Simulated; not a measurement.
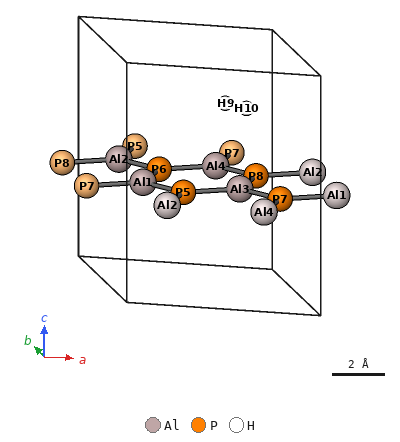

The input geometry of run A (ball-and-stick view of the cell of the calculation, with the vacuum cut short, seen slightly off an axis; neighbours outside the cell are drawn fainter; atoms are numbered from 1 in the order of the input). An atom can appear more than once, as a periodic image.

# Mending a single-point calculation on Al2P2H

System: Al2P2H (slab, 10 atoms in the cell).
Method of run A: DFT, PBE, dispersion d3bj, plane waves, PAW, PAW set soft_1.

Text and figures count atoms from 1; the logs count them from 0 in places.

### The input, run A
```yaml
crystal:
  lattice:
    - [7.8526112915, -1.0e-10, 0.0]
    - [-3.9263056457, 6.8005608646, 0.0]
    - [0.0, 0.0, 18.0087508995]
  atoms:
    - { symbol: Xx, position: [0.1666666667, 0.3333333333, 0.2226001638] }
    - { symbol: Al, position: [0.1666666667, 0.8333333333, 0.2226001638] }
    - { symbol: Al, position: [0.6666666667, 0.3333333333, 0.2226001638] }
    - { symbol: Al, position: [0.6666666667, 0.8333333333, 0.2226001638] }
    - { symbol: P, position: [0.3333333333, 0.1666666667, 0.2221142389] }
    - { symbol: P, position: [0.3333333333, 0.6666666667, 0.2221142389] }
    - { symbol: P, position: [0.8333333333, 0.1666666667, 0.2221142389] }
    - { symbol: P, position: [0.8333333333, 0.6666666667, 0.2221142389] }
    - { symbol: H, position: [0.7065844633, 0.7934155367, 0.3669744191] }
    - { symbol: H, position: [0.7934155367, 0.7065844633, 0.3669744191] }
basis:
  ecutwfc: 420
kpoints:
  mp_grid: { grid: [6, 6, 1] }
hamiltonian:
  xc: pbe
  pseudopotentials: { kind: paw, paw: { folder: soft_1 } }
  dispersion: d3bj
scf:
  occupations: { method: gaussian, width: 0.05 }
  max_iter: 50
output:
  forces: true
  eigenvalues: true
efield:
  axis: 3
  dipole_correction: true
  ramp_width: 0.04
```

Command:
```bash
dft run input.yaml --threads 1 --pin off --max-ram 3072MiB --backend cpu --events-out ev --progress --plain --runs-dir out
```

Hardware: 1 thread of Arm Neoverse V2, 24 GiB of memory available, shared host.

### Output (run A)
```
Error: YAML parse error: error: line 7 column 17: `Xx` is not an element symbol (H … Og, case-exact)
 --> <input>:7:17
  |
5 |     - [0.0, 0.0, 18.0087508995]
6 |   atoms:
7 |     - { symbol: Xx, position: [0.1666666667, 0.3333333333, 0.2226001638] }
  |                 ^ `Xx` is not an element symbol (H … Og, case-exact)
8 |     - { symbol: Al, position: [0.1666666667, 0.8333333333, 0.2226001638] }
9 |     - { symbol: Al, position: [0.6666666667, 0.3333333333, 0.2226001638] }
  |
```

Question: What should be changed in this input?

Answer: The input was spoiled on purpose: an unknown element (`crystal.atoms[0].symbol`). The program refused the input: “YAML parse error: error: line 7 column 17: `Xx` is not an element symbol (H … Og, case-exact) --> <input>:7:17 | 5 | - [0.0, 0.0, 18.0087508995] 6 | atoms: 7 | - { symbol: Xx, position: [0.1666666667, 0.3333333333, 0.2226001638] } | ^ `Xx` is not an element symbol (H … Og, case-exact) 8 | - { symbol: Al, position: …”

A run of the same system that converges differs from this input as follows (lines with − go, lines with + come):
```diff
-    - { symbol: Xx, position: [0.1666666667, 0.3333333333, 0.2226001638] }
+    - { symbol: Al, position: [0.1666666667, 0.3333333333, 0.2226001638] }
-  max_iter: 50
```

### Output, shortened to warnings, some set-up lines, iterations and results (run B)
```
Basis set: ecut = 420 eV, 18739 PW (Γ), exchange–correlation on 108×108×250 points (8 copies of the dense FFT grid, shifted against one another)
Symmetry: 2 space group operations
k-points: 13 of 36 (time reversal used)
[...]
SCF iter   1: F=—  HF=-5207.637374 eV  |F-HF|=—  |Δ(HF+E_count)|=         —  Δρ=2.34e-2  dr2=9.32e0  ethr=3.10e-3  p=0.000 e·Å  D=9.56e-7 V/Å  ΔV_dip=-0.00 eV  …
SCF iter   2: F=—  HF=-5204.969101 eV  |F-HF|=—  |Δ(HF+E_count)|=    2.67e0  Δρ=9.23e-3  dr2=7.33e-1  ethr=3.10e-3  p=0.005 e·Å  D=9.62e-4 V/Å  ΔV_dip=-0.02 eV  …
SCF iter   3: F=—  HF=-5204.826103 eV  |F-HF|=—  |Δ(HF+E_count)|=   1.43e-1  Δρ=3.37e-3  dr2=1.07e-1  ethr=2.16e-3  p=-0.018 e·Å  D=-3.38e-3 V/Å  ΔV_dip=0.06 eV  …
SCF iter   4: F=—  HF=-5204.820460 eV  |F-HF|=—  |Δ(HF+E_count)|=   5.64e-3  Δρ=4.45e-4  dr2=3.53e-3  ethr=3.16e-4  p=0.006 e·Å  D=1.09e-3 V/Å  ΔV_dip=-0.02 eV  …
SCF iter   5: F=—  HF=-5204.820491 eV  |F-HF|=—  |Δ(HF+E_count)|=   3.06e-5  Δρ=1.93e-4  dr2=1.01e-3  ethr=1.04e-5  p=-0.017 e·Å  D=-3.15e-3 V/Å  ΔV_dip=0.06 eV  …
SCF iter   6: F=—  HF=-5204.820465 eV  |F-HF|=—  |Δ(HF+E_count)|=   2.56e-5  Δρ=7.34e-5  dr2=6.70e-5  ethr=2.97e-6  p=-0.009 e·Å  D=-1.73e-3 V/Å  ΔV_dip=0.03 eV  …
SCF iter   7: F=—  HF=-5204.820302 eV  |F-HF|=—  |Δ(HF+E_count)|=   1.63e-4  Δρ=2.55e-5  dr2=7.64e-6  ethr=1.97e-7  p=-0.009 e·Å  D=-1.61e-3 V/Å  ΔV_dip=0.03 eV  …
SCF iter   8: F=—  HF=-5204.820303 eV  |F-HF|=—  |Δ(HF+E_count)|=   1.09e-6  Δρ=8.28e-6  dr2=9.38e-7  ethr=2.25e-8  p=-0.008 e·Å  D=-1.58e-3 V/Å  ΔV_dip=0.03 eV  …
SCF iter   9: F=—  HF=-5204.820303 eV  |F-HF|=—  |Δ(HF+E_count)|=   3.34e-7  Δρ=3.14e-6  dr2=2.55e-7  ethr=2.76e-9  p=-0.009 e·Å  D=-1.60e-3 V/Å  ΔV_dip=0.03 eV  …
SCF iter  10: F=-5204.820303 eV  HF=-5204.820303 eV  |F-HF|=3.73e-11  |Δ(HF+E_count)|=   2.91e-8  Δρ=7.67e-7  dr2=7.69e-9  ethr=2.94e-10  p=-0.009 e·Å  D=-1.60e-3 V/Å  …
SCF 1 converged in 10 iterations: F = -5204.820303 eV  dr2 = 7.69e-9
SCF converged after 10 iterations
Free energy (F): -5204.820303 eV
Harris-Foulkes:  -5204.820303 eV  (|F-HF|=3.73e-11)
Internal energy: -5204.820303 eV  (E = F + TS)
E sigma→0 (E₀):  -5204.820303 eV
Fermi energy:    -2.460742 eV
Dipole field:    D = -0.001596 V/Å  (p = -0.008481 e·Å, saw-weighted, corrected)
Work function:   Φ+ = 4.3156 eV   Φ− = 4.2868 eV
Levels:          The Fermi level and band energies are counted from a zero that moves with the ramp; work functions are not
--- Per-component energies (eV) ---
  E_band       = -262.546767
  E_kinetic    = 381.899205
  E_local      = -4598.431810  (includes V_loc(G=0)·N_el)
  E_nonlocal   = 172.155941
  E_hartree    = 2101.200261
  E_xc         = -453.505184
  E_vxc        = -374.201594  (∫ρ·V_xc dr)
  E_paw        = -4111.912325  (= ΣΔE_a)
  E_vpaw       = -46.306527  (= ΣTr[D̂ρ^β])
  E_aug_tail   = -0.001507  (compensation charges beyond the density's cutoff)
  E_efield     = 0.000007  (sawtooth field / dipole correction)
  E_vefield    = -0.062264  (∫n·V_field dr)
  E_ewald      = 1304.899685
  E_disp       = -1.124577  (pairwise vdW)
  E_smearing   = -0.000000  (= −TS)
  E_closure    = 0.000000  (closes the sum)
  Σ components = -5204.820303   (vs F -5204.820303, Δ=0.00e0)
--- Forces (eV/Å), atoms counted from 1 ---
  atom   1  Al     0.02865041    -0.01654132     0.01622419
  atom   2  Al    -0.08224123    -0.02943062    -0.06793815
  atom   3  Al    -0.01563295     0.08593830    -0.06793815
  atom   4  Al    -0.02884901     0.01665598     0.07495756
  atom   5  P      0.00641463    -0.00370349     0.01902665
  atom   6  P      0.05981380     0.01717794     0.01967473
  atom   7  P      0.01503037    -0.06038924     0.01967473
  atom   8  P      0.34225836    -0.19760295    -0.33045886
  atom   9  H      3.60875289    -2.08351445     0.38395951
  atom  10  H     -3.93421979     2.27142286    -0.06723401
  max |Σ_I F_I| component: 5.18e-5 eV/Å
```

### The two runs side by side

| quantity | run A | run B |
| --- | --- | --- |
| outcome | refused | converged |
| free energy per atom (eV) | – | −520.4820 |
| gap on the mesh (eV) | – | 2.18 |
| work function (eV) | – | 4.32 |
| largest force (eV/Å) | – | 4.543 |
| SCF iterations | – | 10 |
| irreducible k-points | – | 13 |
| plane waves at Γ | – | 18739 |
